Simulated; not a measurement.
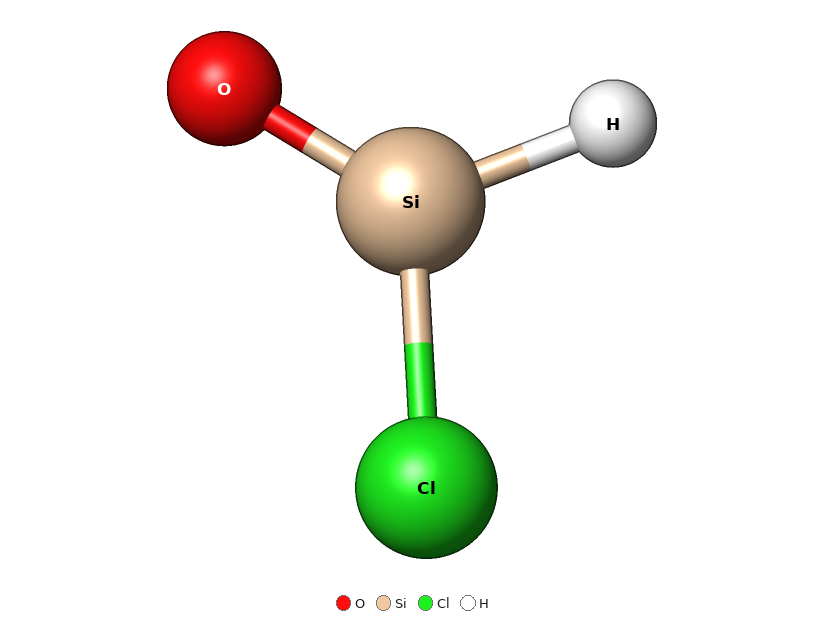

Computed geometry: PBE0-D4/def2-TZVP optimisation. No frequency run is at hand to confirm it as a minimum. Properties computed with RKS PBE0-D4/def2-TZVPP.

What does the calculation give?

The species is ClHOSi.
- HOMO energy (Kohn–Sham orbital): −8.75 eV
- LUMO energy (Kohn–Sham orbital): −1.97 eV
- HOMO–LUMO gap: 6.78 eV

Run time: the PBE0-D4/def2-TZVPP run behind this (4 atoms in its input) took 1.1 s on 2 threads of Arm Neoverse V1. The host was shared, so the time is rough. The program was a development build.
